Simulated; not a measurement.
# Cs on Hf(0001): the work function

The potential energy of an electron, averaged over planes parallel to the surface, for a clean slab of Hf(0001) and one with Cs on its upper face (PBE). Zero is each slab's Fermi level.

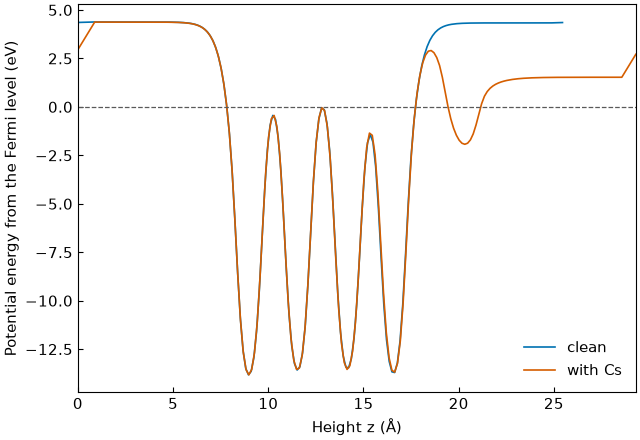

There is one Cs atom to 35.5 Å² of surface. Cs lowers the work function of the covered face from 4.33 to 1.53 eV; the bare lower face of the same slab stays at 4.37 eV. A drop means that the layer carries a dipole with its positive end outwards, of 0.55 e Å for each adsorbate. The slopes at the cell's edges are the counter-step of the dipole correction.

Values given without a source come from calculations.

Run times and hardware (PBE, cutoff 420 eV), all on 4 threads of Arm Neoverse V1, shared host:

| run | formula | atoms | k-mesh | wall time |
| --- | --- | --- | --- | --- |
| relaxation of atoms | Hf | 4 | 12×12×1 | 40 s |
| relaxation of atoms and DOS | CsHf16 | 17 | 6×6×1 | 7.8 min |
